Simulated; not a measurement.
# Calculations on C$_{2}$H$_{5}$ClSiTe

Part 1: Relaxation

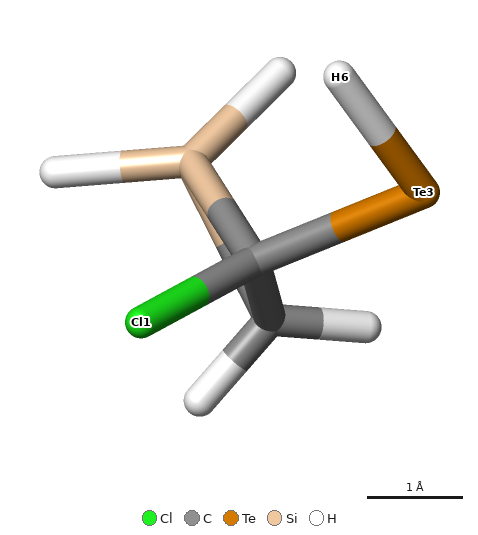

Starting structure of C2H5ClSiTe. Style: stick. Shown from a free direction.

The run was meant to prepare an end point of a later path (torsion) calculation, from a guessed geometry; whether the relaxed structure still is that end point isn't judged here.

The calculation used an electronic-structure code, RKS PBE0-D4/def2-SVP.

The input:
```yaml
crystal:
  periodic: [false, false, false]
  atoms:
    - { symbol: Cl, position_ang: [-1.9787, -0.4459, 1.016] }
    - { symbol: C, position_ang: [-0.3406, -0.4014, 0.4419] }
    - { symbol: Te, position_ang: [1.1491, -1.0766, 1.7839] }
    - { symbol: C, position_ang: [-0.0601, -0.6873, -0.9957] }
    - { symbol: Si, position_ang: [0.1376, 1.122, -0.5743] }
    - { symbol: H, position_ang: [0.7555, 0.1996, 2.9092] }
    - { symbol: H, position_ang: [0.8252, -1.2508, -1.2199] }
    - { symbol: H, position_ang: [-1.0243, -0.8799, -1.5737] }
    - { symbol: H, position_ang: [-0.9498, 1.9329, -1.1114] }
    - { symbol: H, position_ang: [1.5692, 1.4363, -0.6732] }
basis:
  gaussian: { orbitals: def2-SVP }
hamiltonian:
  xc: pbe0
  dispersion: d4
relax:
  f_tol: 0.015
  max_steps: 40
output:
  orbitals: {}
```

Run as
```bash
dft run input.yaml --threads 2 --pin off --max-ram 3072MiB --backend cpu --events-out ev --progress --plain --runs-dir out
```

### Where does the relaxation end?

After 8 accepted moves (9 points after the start) the energy has fallen by 8.58 kcal/mol. Largest force component: 2.3 eV/Å at the start, 0.0025 eV/Å at the end. The line search rejected the trial step at point 8 of the run, counted from 0. The forces were under the threshold at step 6 (counted from 0), but the run went on from there. The largest move after the best rigid fit is that of H10, 0.29 Å. By element the largest moves are H 0.29 Å, Cl 0.12 Å, Te 0.12 Å, Si 0.08 Å, C 0.07 Å. Near-neighbour distances that change, for instance: Te3–H6 1.746 → 1.665 Å, C2–C4 1.492 → 1.537 Å, C4–H8 1.141 → 1.096 Å, Cl1–C2 1.736 → 1.777 Å. Bond angles that change, for instance: C4–Si5–H10 107.2° → 121.0°, H9–Si5–H10 125.6° → 116.3°, H7–C4–H8 120.2° → 112.6°.

Final geometry:

```xyz
10

Cl   -2.0659   -0.4673    0.9384
C    -0.3626   -0.3372    0.4478
Te    1.0627   -1.1242    1.8483
C    -0.0847   -0.7251   -1.0132
Si    0.1545    1.0902   -0.6485
H     0.9903    0.2171    2.8328
H     0.7631   -1.3891   -1.2154
H    -0.9804   -1.0012   -1.5819
H    -0.9054    2.0196   -1.1073
H     1.5115    1.6661   -0.4982
```

After the run, drawn alike:

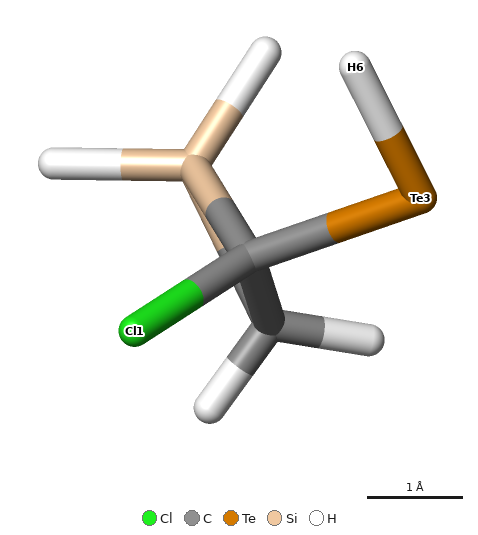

Part 2: Relaxation

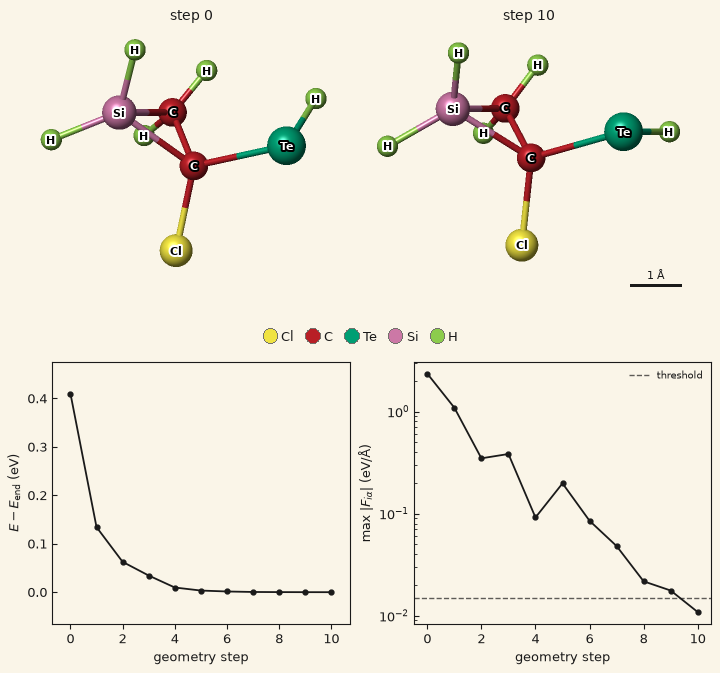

First and last geometry of a relaxation of C$_{2}$H$_{5}$ClSiTe, with the history of the run. Style: ball-and-stick. Shown at a tilt.

The run was meant to prepare an end point of a later path (torsion) calculation, from a guessed geometry; whether the relaxed structure still is that end point isn't judged here.

Theory: RKS PBE0-D4/def2-SVP.

Input
```yaml
crystal:
  periodic: [false, false, false]
  atoms:
    - { symbol: Cl, position_ang: [-1.9787, -0.4459, 1.016] }
    - { symbol: C, position_ang: [-0.3406, -0.4014, 0.4419] }
    - { symbol: Te, position_ang: [1.1491, -1.0766, 1.7839] }
    - { symbol: C, position_ang: [-0.0601, -0.6873, -0.9957] }
    - { symbol: Si, position_ang: [0.1376, 1.122, -0.5743] }
    - { symbol: H, position_ang: [1.58405, -2.37154, 0.69585] }
    - { symbol: H, position_ang: [0.8252, -1.2508, -1.2199] }
    - { symbol: H, position_ang: [-1.0243, -0.8799, -1.5737] }
    - { symbol: H, position_ang: [-0.9498, 1.9329, -1.1114] }
    - { symbol: H, position_ang: [1.5692, 1.4363, -0.6732] }
basis:
  gaussian: { orbitals: def2-SVP }
hamiltonian:
  xc: pbe0
  dispersion: d4
relax:
  f_tol: 0.015
  max_steps: 40
```

Command:
```bash
dft run input.yaml --threads 2 --pin off --max-ram 3072MiB --backend cpu --events-out ev --progress --plain --runs-dir out
```

Q: Read the history and describe the run.

A: It converged. The largest move after the best rigid fit is that of H6, 0.73 Å. Largest moves by element: H 0.73 Å, Te 0.28 Å, Cl 0.21 Å, C 0.16 Å, Si 0.12 Å. Some distances before and after: Te3–H6 1.746 → 1.671 Å, C4–H8 1.141 → 1.097 Å, Cl1–C2 1.736 → 1.779 Å, C2–C4 1.492 → 1.535 Å. Bond angles that change, for instance: C4–Si5–H10 107.2° → 120.7°, H9–Si5–H10 125.6° → 116.3°, H7–C4–H8 120.2° → 113.0°. Among other motions, torsion angles change about C2–Te3 by about 35°. Over 10 geometry steps the energy falls by 0.410 eV. Largest force component: 2.3 eV/Å at the start, 0.011 eV/Å at the end. Cost: 41 s on 2 threads of Intel(R) Xeon(R) Platinum 8488C (Sapphire Rapids), with other jobs on the host, peak memory 0.33 GiB.

Part 3: Path

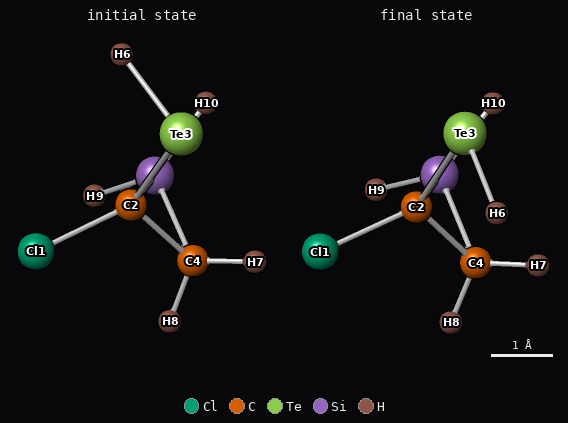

The two relaxed end points of a path for C2H5ClSiTe. Style: ball-and-stick. Shown from a free direction.

Computed with RKS PBE0-D4/def2-SVP.

Input
```yaml
crystal:
  periodic: [false, false, false]
  atoms:
    - { symbol: Cl, position_ang: [-2.066838, -0.46237, 0.938789] }
    - { symbol: C, position_ang: [-0.363235, -0.335902, 0.448176] }
    - { symbol: Te, position_ang: [1.060499, -1.123448, 1.850065] }
    - { symbol: C, position_ang: [-0.085827, -0.726376, -1.012251] }
    - { symbol: Si, position_ang: [0.156478, 1.089034, -0.650035] }
    - { symbol: H, position_ang: [0.990255, 0.219367, 2.832615] }
    - { symbol: H, position_ang: [0.760892, -1.392138, -1.213301] }
    - { symbol: H, position_ang: [-0.981921, -1.001727, -1.58066] }
    - { symbol: H, position_ang: [-0.901707, 2.019666, -1.110322] }
    - { symbol: H, position_ang: [1.514503, 1.662794, -0.500277] }
basis:
  gaussian: { orbitals: def2-SVP }
hamiltonian:
  xc: pbe0
  dispersion: d4
neb:
  order_check: false
  images: 5
  f_tol: 0.05
  max_iterations: 60
  initial_path: idpp
  final_atoms:
    - { symbol: Cl, position_ang: [-2.08024792, -0.12361467, 0.99671009] }
    - { symbol: C, position_ang: [-0.36456053, 0.0341096, 0.55491454] }
    - { symbol: Te, position_ang: [1.02329914, -0.10246751, 2.17834532] }
    - { symbol: C, position_ang: [0.01533182, -0.66502235, -0.75726022] }
    - { symbol: Si, position_ang: [0.08520545, 1.19541261, -0.85216804] }
    - { symbol: H, position_ang: [0.94295894, -1.76998224, 2.24546891] }
    - { symbol: H, position_ang: [0.92979167, -1.26687217, -0.75691784] }
    - { symbol: H, position_ang: [-0.82320029, -1.15884568, -1.26280645] }
    - { symbol: H, position_ang: [-1.03103238, 1.89937632, -1.52433462] }
    - { symbol: H, position_ang: [1.38555312, 1.90680609, -0.81915268] }
```

Command:
```bash
dft run input.yaml --threads 2 --pin off --max-ram 3072MiB --backend cpu --events-out ev --progress --plain --runs-dir out
```

### Predict the minimum-energy path and its barrier.

The highest point, image 3, lies 0.172 eV above the start and 0.184 eV above the end; the end is at −0.012 eV relative to the start. The motion is a rotation about the C2–Te3 bond by about 155°. No bond forms or breaks between the ends. Bond angles that change up to the highest image, for instance: Cl1–C2–Te3 115.4° → 113.1°. The band is converged. At the top, the vibrational analysis gives one imaginary mode (240i cm⁻¹), as a transition state must have.

Energies of the converged images:

```json
{"image": "0", "path (Å)": "0.00", "E (eV)": "0.000"}
{"image": "1", "path (Å)": "0.59", "E (eV)": "0.031"}
{"image": "2", "path (Å)": "1.18", "E (eV)": "0.114"}
{"image": "3", "path (Å)": "1.77", "E (eV)": "0.172"}
{"image": "4", "path (Å)": "2.36", "E (eV)": "0.109"}
{"image": "5", "path (Å)": "2.94", "E (eV)": "0.020"}
{"image": "6", "path (Å)": "3.52", "E (eV)": "-0.012"}
```

The geometry at the top of the path:

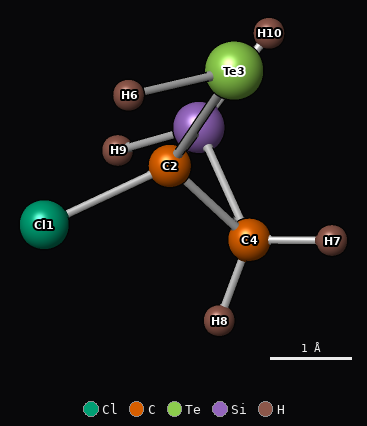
